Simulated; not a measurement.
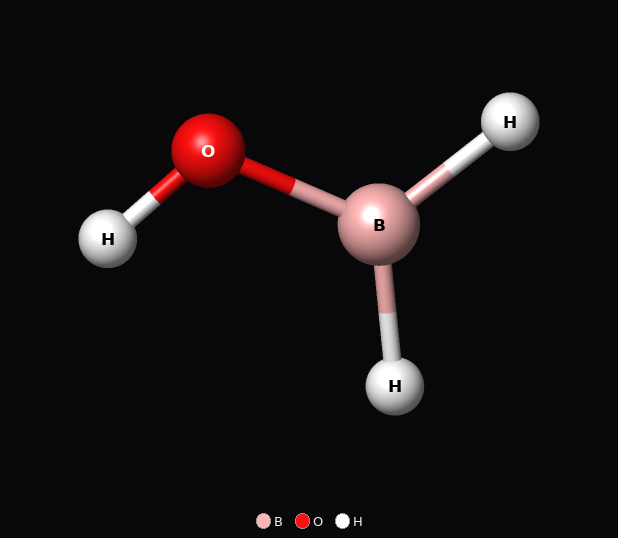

The geometry was computed by an optimisation with PBE0-D4/def2-TZVP. Method: RKS PBE0-D4/def2-TZVPP.

Computed properties:

The species is BH3O.
- HOMO energy (Kohn–Sham orbital): −8.86 eV
- LUMO energy (Kohn–Sham orbital): −0.42 eV
- HOMO–LUMO gap: 8.44 eV

Time and hardware: a run of the PBE0-D4/def2-TZVPP calculation behind this (5 atoms in its input) needed 0.61 s (wall time) on 4 threads of Arm Neoverse V1. The host was shared, and the program was a development build.
